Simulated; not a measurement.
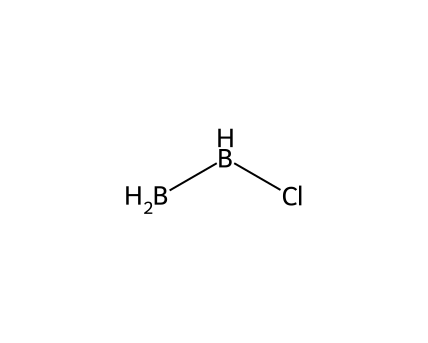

Structural formula above. The geometry was computed by an optimisation with PBE0-D4/def2-TZVP. No frequency run is at hand to confirm it as a minimum.

Describe the 3D structure.

It has 6 atoms: 2 boron, 1 chlorine and 3 hydrogen (B₂ClH₃). Its SMILES string is `BBCl`. It has no ring. Among its groups: B–H bond. The point group is Cs. Coordination: 2 B trigonal planar.

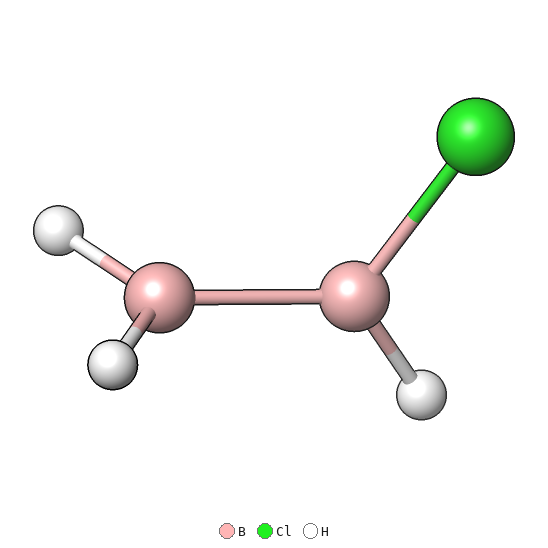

Cost: the PBE0-D4/def2-TZVP relaxation behind this (6 atoms in its input) took 11 s on 2 threads of Intel Xeon 6975P-C. The host was shared, and the program was a development build.
